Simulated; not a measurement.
**Molecular dynamics of Si$_{2}$NH$_{8}$OF (part 4 of 4)**

Continued. System: Si$_{2}$NH$_{8}$OF. Method: RKS PBE/def2-SVP. It belongs to a series of runs on one base structure; here: dynamics from the highest image of the converged band.

Geometry of the input (Å):
```
Si -0.1636  -0.5963  -1.0603
F  0.8936  1.1347  -0.1708
O  -1.2857  -0.1973  0.0986
Si -1.3138  1.1469  1.1496
H  0.0787  0.1866  -2.3105
H  -0.6628  -1.9491  -1.5103
H  1.5712  0.0316  0.0101
N  1.4914  -1.0957  -0.2776
H  -2.6715  1.0282  1.7952
H  -0.3035  1.0287  2.2552
H  -1.2593  2.4712  0.4523
H  1.4115  -1.7643  0.5003
H  2.2140  -1.4252  -0.9318
```

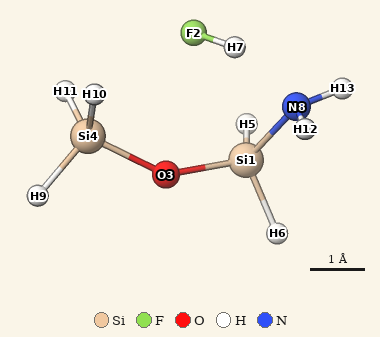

Figure 1. The geometry at step 165 of the log (ball-and-stick view, seen at a tilt; atoms are numbered from 1 in the order of the input).

### Trajectory as extended XYZ, continued
```
13
Properties=species:S:1:pos:R:3:forces:R:3 step=124 time_fs=62.0 energy=-22116.94804 temperature=84.3
Si   -0.1558   -0.6351   -1.0658   -0.2952  -0.3572   0.1247
F     1.0390    1.1533   -0.1996   -0.0297   0.8615   0.1756
O    -1.2473   -0.1784    0.1414    0.4556   0.1363  -0.4207
Si   -1.4127    1.1563    1.1868   -0.0208   0.2839  -0.2044
H     0.1017    0.1379   -2.3331   -0.1788   0.0415   0.2387
H    -0.6731   -1.9862   -1.4817   -0.2494   0.0463  -0.0565
H     1.5262    0.2092   -0.0558    0.1909   0.0426   0.0988
N     1.4748   -1.1021   -0.3380   -0.5756  -0.0123   0.1135
H    -2.8087    1.0745    1.7299   -0.0332  -0.2083   0.0746
H    -0.4401    1.1366    2.3279    0.0321  -0.1627   0.0190
H    -1.3522    2.5183    0.5383    0.1172  -0.2157  -0.1456
H     1.3092   -1.7929    0.4059    0.3983  -0.1564  -0.0933
H     2.1321   -1.4323   -1.0497    0.1885  -0.2995   0.0754
13
Properties=species:S:1:pos:R:3:forces:R:3 step=129 time_fs=64.5 energy=-22116.96395 temperature=95.6
Si   -0.1545   -0.6427   -1.0652   -0.4235  -0.5746  -0.0872
F     1.0461    1.1666   -0.1962   -0.1397   1.2928   0.1391
O    -1.2408   -0.1785    0.1399    0.3923   0.2594  -0.3018
Si   -1.4157    1.1565    1.1880    0.1677   0.2899  -0.3610
H     0.1134    0.1461   -2.3319   -0.2204  -0.0556   0.3551
H    -0.6968   -1.9963   -1.4762   -0.1740   0.2029  -0.0682
H     1.5087    0.2586   -0.0543    0.4093  -0.3053   0.1846
N     1.4643   -1.1060   -0.3424   -0.5619  -0.3009   0.3808
H    -2.8027    1.0737    1.7285   -0.1800  -0.2054   0.1209
H    -0.4408    1.1301    2.3306    0.0037  -0.1312  -0.0182
H    -1.3485    2.5183    0.5212    0.1035  -0.3183  -0.0499
H     1.3050   -1.8211    0.3928    0.4206   0.1297  -0.3607
H     2.1160   -1.4304   -1.0622    0.2023  -0.2836   0.0666
13
Properties=species:S:1:pos:R:3:forces:R:3 step=135 time_fs=67.5 energy=-22117.03765 temperature=147.3
Si   -0.1543   -0.6536   -1.0646   -0.6742  -0.6797   0.0185
F     1.0541    1.1877   -0.1915    0.0102   1.1459   0.1775
O    -1.2312   -0.1773    0.1368    0.2680   0.3603  -0.1202
Si   -1.4190    1.1574    1.1886    0.1931  -0.0555  -0.3648
H     0.1107    0.1526   -2.3047   -0.1617   0.0117   0.1527
H    -0.7384   -1.9930   -1.4752   -0.0685   0.2250  -0.0954
H     1.5181    0.2950   -0.0390    0.2628  -0.2922   0.1115
N     1.4491   -1.1121   -0.3461    0.1701  -0.2269  -0.2757
H    -2.8082    1.0569    1.7358   -0.0887  -0.1415   0.0634
H    -0.4416    1.1124    2.3324   -0.0355  -0.0674  -0.0456
H    -1.3362    2.4950    0.4965    0.0640  -0.1551  -0.0293
H     1.3306   -1.8491    0.3550    0.1511  -0.1600   0.1485
H     2.1093   -1.4476   -1.0695   -0.0906   0.0355   0.2590
13
Properties=species:S:1:pos:R:3:forces:R:3 step=141 time_fs=70.5 energy=-22117.07911 temperature=176.4
Si   -0.1561   -0.6665   -1.0640   -0.9287  -0.5592   0.2903
F     1.0622    1.2139   -0.1859    0.4712   0.3302   0.3309
O    -1.2200   -0.1743    0.1330    0.1198   0.3803   0.0690
Si   -1.4216    1.1582    1.1880    0.0754  -0.5528  -0.2787
H     0.0946    0.1608   -2.2655   -0.0349   0.1681  -0.1965
H    -0.7863   -1.9717   -1.4825   -0.0020   0.0493  -0.1424
H     1.5470    0.3104   -0.0153   -0.2720   0.2378  -0.1281
N     1.4346   -1.1198   -0.3509    0.4876  -0.3631   0.0213
H    -2.8204    1.0283    1.7480    0.1442  -0.0335  -0.0604
H    -0.4452    1.0889    2.3306   -0.0383   0.0084  -0.0194
H    -1.3184    2.4595    0.4689    0.0104   0.1538  -0.0635
H     1.3696   -1.8871    0.3265   -0.1037   0.0032   0.2740
H     2.0988   -1.4633   -1.0591    0.0713   0.1775  -0.0966
13
Properties=species:S:1:pos:R:3:forces:R:3 step=147 time_fs=73.5 energy=-22117.08624 temperature=181.6
Si   -0.1607   -0.6811   -1.0625   -0.9897  -0.3452   0.2096
F     1.0725    1.2417   -0.1789    0.6633   0.0319   0.3963
O    -1.2083   -0.1692    0.1296   -0.0230   0.3441   0.2394
Si   -1.4240    1.1573    1.1865    0.0692  -0.7666  -0.3249
H     0.0751    0.1820   -2.2408    0.0433   0.1304  -0.2320
H    -0.8346   -1.9462   -1.5020    0.0285  -0.1296  -0.1704
H     1.5551    0.3434   -0.0016   -0.4540   0.3994  -0.2145
N     1.4231   -1.1299   -0.3555    0.5908  -0.7735   0.5211
H    -2.8214    0.9968    1.7554    0.2008   0.0686  -0.1209
H    -0.4518    1.0661    2.3274   -0.0022   0.0807   0.0311
H    -1.2999    2.4356    0.4365   -0.0537   0.2494   0.0079
H     1.4003   -1.9221    0.3182   -0.2511   0.4863  -0.0318
H     2.0940   -1.4645   -1.0560    0.1779   0.2240  -0.3109
13
Properties=species:S:1:pos:R:3:forces:R:3 step=153 time_fs=76.5 energy=-22117.12956 temperature=211.9
Si   -0.1683   -0.6967   -1.0605   -0.8258  -0.2060  -0.2523
F     1.0855    1.2702   -0.1701    0.2791   0.7902   0.2383
O    -1.1966   -0.1622    0.1274   -0.1353   0.2446   0.3421
Si   -1.4262    1.1541    1.1840    0.2759  -0.5671  -0.4905
H     0.0588    0.2128   -2.2337    0.0506  -0.1293   0.0534
H    -0.8801   -1.9305   -1.5355    0.0889  -0.1251  -0.1148
H     1.5293    0.4044   -0.0040    0.0446  -0.3191   0.0008
N     1.4152   -1.1443   -0.3577    0.6938  -0.3543  -0.2547
H    -2.8071    0.9708    1.7533   -0.0023   0.1181  -0.0725
H    -0.4586    1.0501    2.3265    0.0281   0.1344   0.0453
H    -1.2860    2.4311    0.4059   -0.1214   0.0698   0.2039
H     1.4105   -1.9226    0.3119   -0.2357   0.0563   0.2310
H     2.1008   -1.4459   -1.0747   -0.1405   0.2875   0.0698
13
Properties=species:S:1:pos:R:3:forces:R:3 step=159 time_fs=79.5 energy=-22117.14814 temperature=225.1
Si   -0.1785   -0.7131   -1.0592   -0.6443  -0.1338  -0.5964
F     1.0998    1.3021   -0.1603    0.0704   1.1399   0.1454
O    -1.1857   -0.1540    0.1271   -0.1967   0.0155   0.3139
Si   -1.4275    1.1493    1.1800    0.5188  -0.2331  -0.4879
H     0.0469    0.2330   -2.2230    0.0631  -0.3024   0.2143
H    -0.9178   -1.9247   -1.5783    0.1832  -0.0165   0.0237
H     1.5060    0.4387   -0.0069    0.3080  -0.7468   0.1192
N     1.4113   -1.1608   -0.3610    0.1438   0.2624  -0.4294
H    -2.7933    0.9546    1.7452   -0.2373   0.1132   0.0047
H    -0.4634    1.0455    2.3292    0.0132   0.1513   0.0077
H    -1.2823    2.4329    0.3922   -0.1597  -0.0745   0.3204
H     1.4016   -1.9170    0.3238   -0.0516  -0.2029   0.2370
H     2.0992   -1.4051   -1.0902   -0.0110   0.0275   0.1273
13
Properties=species:S:1:pos:R:3:forces:R:3 step=165 time_fs=82.5 energy=-22117.17245 temperature=242.1
Si   -0.1907   -0.7298   -1.0597   -0.5001  -0.0835  -0.5668
F     1.1148    1.3384   -0.1496    0.5872  -0.2704   0.3389
O    -1.1758   -0.1457    0.1284   -0.1995  -0.3276   0.1554
Si   -1.4272    1.1436    1.1746    0.4575  -0.0081  -0.1353
H     0.0407    0.2293   -2.1962    0.1141  -0.2022   0.0497
H    -0.9402   -1.9211   -1.6191    0.2083  -0.0005   0.1526
H     1.5022    0.4225   -0.0024   -0.2523   0.4093  -0.1032
N     1.4083   -1.1760   -0.3665   -0.5199   0.3090   0.2875
H    -2.7978    0.9480    1.7367   -0.1892   0.0926  -0.0115
H    -0.4672    1.0535    2.3325   -0.0233   0.1207  -0.0338
H    -1.2920    2.4301    0.4045   -0.1439   0.0134   0.2276
H     1.3886   -1.9230    0.3508    0.1672   0.2142  -0.3543
H     2.0984   -1.3623   -1.0966    0.2940  -0.2668  -0.0068
13
Properties=species:S:1:pos:R:3:forces:R:3 step=171 time_fs=85.5 energy=-22117.17983 temperature=247.4
Si   -0.2044   -0.7469   -1.0619   -0.1737  -0.1763  -0.2983
F     1.1322    1.3740   -0.1375    0.6006  -0.6723   0.3389
O    -1.1670   -0.1392    0.1305   -0.1742  -0.6137  -0.0407
Si   -1.4256    1.1380    1.1688    0.0658   0.1217   0.3662
H     0.0444    0.2094   -2.1662    0.1608   0.0684  -0.2606
H    -0.9457   -1.9186   -1.6476    0.0865  -0.1161   0.1854
H     1.4812    0.4340   -0.0051   -0.2711   0.6723  -0.1086
N     1.4024   -1.1891   -0.3709   -0.4815   0.6967  -0.2552
H    -2.8169    0.9494    1.7267    0.0744   0.0655  -0.0903
H    -0.4727    1.0717    2.3332   -0.0219   0.0553  -0.0309
H    -1.3138    2.4292    0.4356   -0.0841   0.2143   0.0146
H     1.3890   -1.9164    0.3539    0.2465  -0.0592  -0.1511
H     2.1174   -1.3400   -1.0991   -0.0281  -0.2568   0.3306
13
Properties=species:S:1:pos:R:3:forces:R:3 step=176 time_fs=88.0 energy=-22117.19743 temperature=259.7
Si   -0.2162   -0.7615   -1.0645    0.2479  -0.2144  -0.2130
F     1.1488    1.4016   -0.1262    0.1799   0.2708   0.1713
O    -1.1604   -0.1363    0.1321   -0.1550  -0.7324  -0.1742
Si   -1.4241    1.1335    1.1648   -0.2425   0.3517   0.6046
H     0.0575    0.1956   -2.1563    0.1254   0.1464  -0.3240
H    -0.9442   -1.9236   -1.6593   -0.0649  -0.2150   0.1583
H     1.4476    0.4825   -0.0137    0.1848  -0.2544   0.0767
N     1.3951   -1.1969   -0.3756   -0.5043   0.9059  -0.5779
H    -2.8295    0.9548    1.7130    0.2077   0.0182  -0.1070
H    -0.4786    1.0907    2.3319    0.0158  -0.0074   0.0016
H    -1.3377    2.4412    0.4636   -0.0279   0.2224  -0.0931
H     1.4047   -1.9134    0.3458    0.1702  -0.3268   0.1956
H     2.1339   -1.3382   -1.0828   -0.1371  -0.1649   0.2811
13
Properties=species:S:1:pos:R:3:forces:R:3 step=182 time_fs=91.0 energy=-22117.20137 temperature=262.5
Si   -0.2297   -0.7795   -1.0683    0.6196  -0.0374  -0.4707
F     1.1694    1.4360   -0.1120   -0.0236   0.6756   0.0963
O    -1.1532   -0.1363    0.1332   -0.1363  -0.7713  -0.2813
Si   -1.4229    1.1293    1.1616   -0.3053   0.8311   0.5687
H     0.0821    0.1883   -2.1674   -0.0272  -0.0695  -0.0719
H    -0.9477   -1.9460   -1.6609   -0.1414  -0.1866   0.1564
H     1.4223    0.5176   -0.0180    0.3784  -0.7200   0.1418
N     1.3834   -1.2016   -0.3836   -0.5964   0.3150   0.3015
H    -2.8295    0.9623    1.6889    0.1104  -0.0722  -0.0240
H    -0.4842    1.1127    2.3305    0.0535  -0.0750   0.0302
H    -1.3684    2.4706    0.4906    0.0321  -0.0428  -0.0789
H     1.4352   -1.9289    0.3462   -0.0767   0.1911  -0.1324
H     2.1464   -1.3486   -1.0459    0.1127  -0.0380  -0.2356
13
Properties=species:S:1:pos:R:3:forces:R:3 step=188 time_fs=94.0 energy=-22117.18405 temperature=250.3
Si   -0.2413   -0.7977   -1.0735    0.6595   0.0967  -0.7440
F     1.1901    1.4726   -0.0973    0.2854  -0.9006   0.2178
O    -1.1467   -0.1405    0.1328   -0.1387  -0.6849  -0.2924
Si   -1.4226    1.1276    1.1601   -0.1032   1.1265   0.3917
H     0.1042    0.1750   -2.1850   -0.1792  -0.2829   0.1497
H    -0.9621   -1.9833   -1.6486   -0.0704  -0.0057   0.1977
H     1.4247    0.5069   -0.0120   -0.0091   0.6692  -0.0285
N     1.3685   -1.2041   -0.3904    0.0760   0.0714   0.3193
H    -2.8212    0.9635    1.6631   -0.1296  -0.1570   0.1073
H    -0.4856    1.1284    2.3314    0.0395  -0.1189   0.0109
H    -1.3963    2.4966    0.5108    0.0883  -0.2854  -0.0531
H     1.4593   -1.9317    0.3388   -0.3011   0.2939  -0.0573
H     2.1634   -1.3615   -1.0246   -0.2173   0.1778  -0.2192
13
Properties=species:S:1:pos:R:3:forces:R:3 step=194 time_fs=97.0 energy=-22117.18871 temperature=253.6
Si   -0.2509   -0.8157   -1.0809    0.6148  -0.0843  -0.5663
F     1.2119    1.5058   -0.0816    0.2193  -0.8616   0.1766
O    -1.1411   -0.1484    0.1309   -0.1970  -0.3795  -0.1571
Si   -1.4227    1.1292    1.1599   -0.0541   0.8284   0.2831
H     0.1118    0.1397   -2.1922   -0.2185  -0.1987   0.0393
H    -0.9828   -2.0214   -1.6197   -0.0032   0.1394   0.1787
H     1.4295    0.5418   -0.0071   -0.0221   0.5654  -0.0333
N     1.3538   -1.2058   -0.3956    0.4060   0.4006  -0.2204
H    -2.8224    0.9518    1.6460   -0.1651  -0.1634   0.1621
H    -0.4838    1.1341    2.3330    0.0023  -0.1243  -0.0290
H    -1.4167    2.5002    0.5257    0.1333  -0.2261  -0.1246
H     1.4593   -1.9138    0.3300   -0.2989  -0.1411   0.4182
H     2.1628   -1.3601   -1.0218   -0.4167   0.2451  -0.1271
13
Properties=species:S:1:pos:R:3:forces:R:3 step=200 time_fs=100.0 energy=-22117.21084 temperature=269.2
Si   -0.2586   -0.8339   -1.0900    0.5260  -0.3125   0.0043
F     1.2347    1.5357   -0.0652   -0.1382   0.7160   0.0309
O    -1.1365   -0.1582    0.1282   -0.2796   0.0370   0.0426
Si   -1.4229    1.1333    1.1605   -0.2548   0.0878   0.2250
H     0.1014    0.0886   -2.1977   -0.1514   0.0787  -0.2927
H    -1.0043   -2.0487   -1.5761   -0.0178   0.1099   0.0669
H     1.4350    0.6127   -0.0041    0.2709  -0.9862   0.0778
N     1.3412   -1.2054   -0.4014   -0.0527   0.2451   0.3173
H    -2.8358    0.9268    1.6420    0.0740  -0.0733   0.1101
H    -0.4816    1.1293    2.3324   -0.0130  -0.0908  -0.0360
H    -1.4258    2.4860    0.5295    0.1431   0.0478  -0.2412
H     1.4340   -1.9017    0.3496   -0.1883   0.1099   0.0080
H     2.1321   -1.3398   -1.0326    0.0818   0.0306  -0.3131
```

### Summary

- outcome: finished
- mean temperature over the second half: 180 K
- trajectory: 200 steps, 100 fs
- ensemble: nve
- temperature in the input: 100.0 K
- time step: 0.5 fs
- potential energy (last step): −22117.2109 eV
- mean-field energy (last step): −22117.2109 eV
- largest force (length of the vector) (last step): 1.026 eV/Å
- wall time: 4.4 min (CPU time 8.4 min)
- peak memory: 0.17 GiB

### Remarks

So short a trajectory is not equilibrated.

Hardware: 2 threads of Intel Xeon 6975P-C (Granite Rapids). The host was shared with other jobs. The program was a development build.
